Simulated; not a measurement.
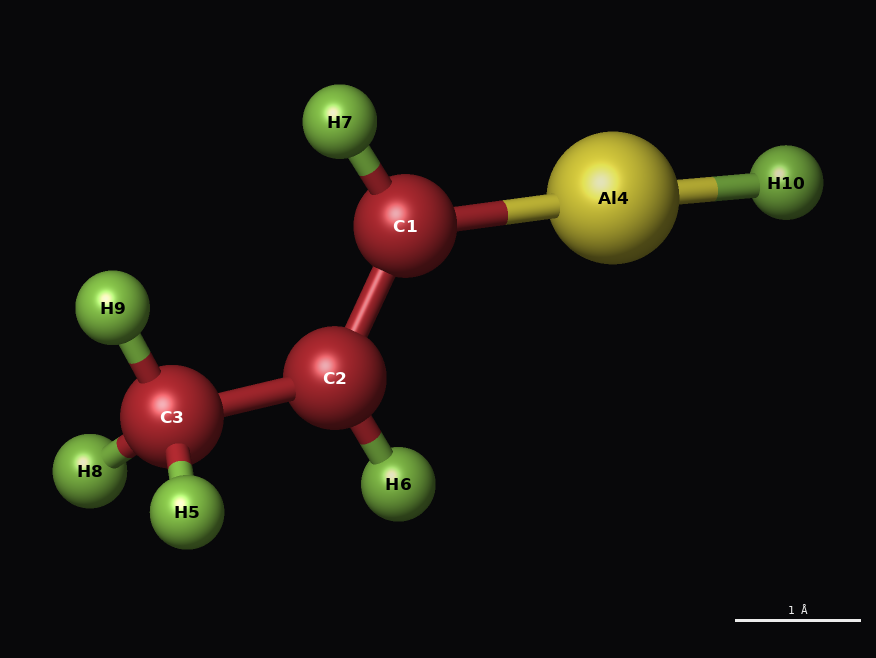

Orthographic view with a scale bar. Charge +1, singlet. The geometry was computed by an optimisation with PBE0-D4/def2-TZVP. No frequency run is at hand to confirm it as a minimum.

Write Cartesian coordinates in Å in the frame of the picture: x to the right, y up, z towards the viewer, origin at the mean of the atomic positions.

```xyz
10
C3H6Al
C    0.49   0.84  -0.07
C   -0.07  -0.39  -0.05
C   -1.38  -0.70   0.56
Al   2.16   1.06  -0.88
H   -1.26  -1.47   1.33
H    0.44  -1.24  -0.49
H   -0.03   1.68   0.38
H   -2.04  -1.14  -0.20
H   -1.86   0.18   0.99
H    3.56   1.19  -1.56
```

Run time: the PBE0-D4/def2-TZVP run behind this (10 atoms in its input) needed 66 s on 2 threads of Intel Xeon at 2.5 GHz. The host was shared, and the program was a development build.
